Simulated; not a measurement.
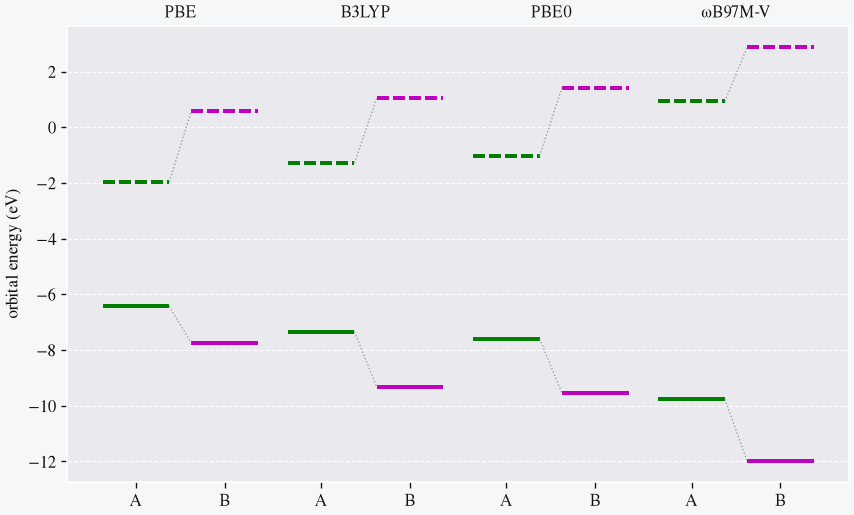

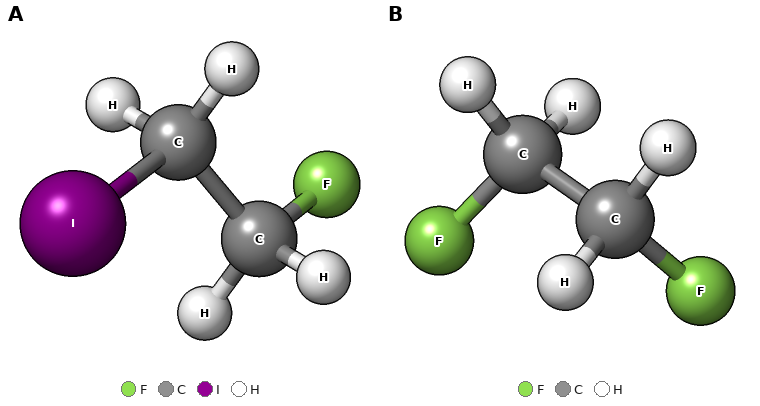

One change: A, C₂H₄FI (SMILES FCCI), becomes B, C₂H₄F₂ (SMILES FCCF). I on C is replaced by F. HOMO (solid) and LUMO (dashed) computed in def2-TZVPP at PBE0-D4/def2-TZVP geometries, both minima by their frequencies, gas phase. Empty levels above zero depend strongly on the basis.

### What does the change do to HOMO and LUMO?

PBE: the HOMO falls by 1.33 eV, the LUMO rises by 2.55 eV, and the separation goes from 4.46 to 8.35 eV. B3LYP: the HOMO falls by 1.97 eV, the LUMO rises by 2.32 eV, and the separation goes from 6.06 to 10.36 eV. PBE0: the HOMO falls by 1.96 eV, the LUMO rises by 2.45 eV, and the separation goes from 6.56 to 10.97 eV. ωB97M-V: the HOMO falls by 2.22 eV, the LUMO rises by 1.95 eV, and the separation goes from 10.69 to 14.86 eV.

### Do the functionals agree on the effect?

They agree on the direction for both levels; the HOMO shift lies between −2.22 and −1.33 eV and the LUMO shift between 1.95 and 2.55 eV, while the separations themselves differ by up to 6.5 eV between functionals.

Known limits of this run: core potentials past krypton; spin-orbit coupling is left out, and with I it can shift these values; one conformer of each flexible molecule.
